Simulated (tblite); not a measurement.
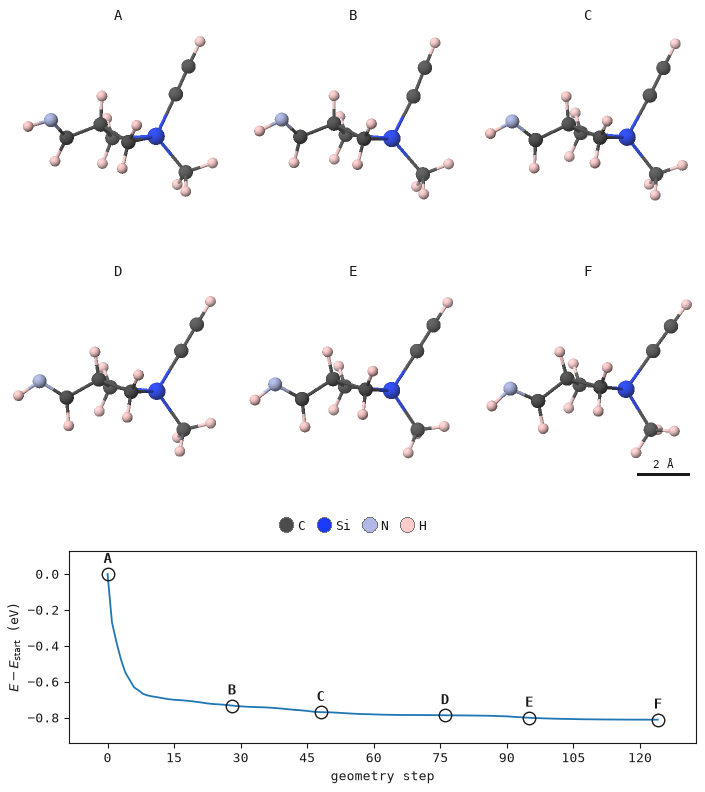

Frames of a relaxation of C7H11NSi, marked on the history of the run. Style: ball-and-stick. Shown at a tilt.

Level of theory: GFN2-xTB geometry optimisation, gas phase in tblite. 

**What happens along the run?**

The largest move after the best rigid fit is that of an H atom, 1.08 Å. Largest moves by element: H 1.08 Å, N 0.73 Å, C 0.61 Å, Si 0.12 Å. Near-neighbour distances that change, for instance: C–Si 1.835 → 1.915 Å, C–Si 1.861 → 1.915 Å, C–Si 1.854 → 1.898 Å, C–H 1.129 → 1.086 Å. Among the angles between lasting bonds that change: C–N–H 124.6° → 115.8°, C–C–H 122.6° → 114.2°, H–C–H 115.5° → 107.3°. Among other motions, torsion angles change about C–Si by about 50°, C–C by about 30°. Over 124 geometry steps the energy falls by 0.811 eV. Cost: 4.1 s on 1 thread of Intel(R) Xeon(R) Processor @ 2.50GHz (shared host). From step 0 to 28: an H atom moves most (0.28 Å), energy −0.732 eV. From step 28 to 48: an H atom moves most (0.41 Å), energy −0.037 eV. From step 48 to 76: an H atom moves most (0.38 Å), energy −0.017 eV. From step 76 to 95: an H atom moves most (0.34 Å), energy −0.014 eV. From step 95 to 124: an H atom moves most (0.41 Å), energy −0.011 eV.
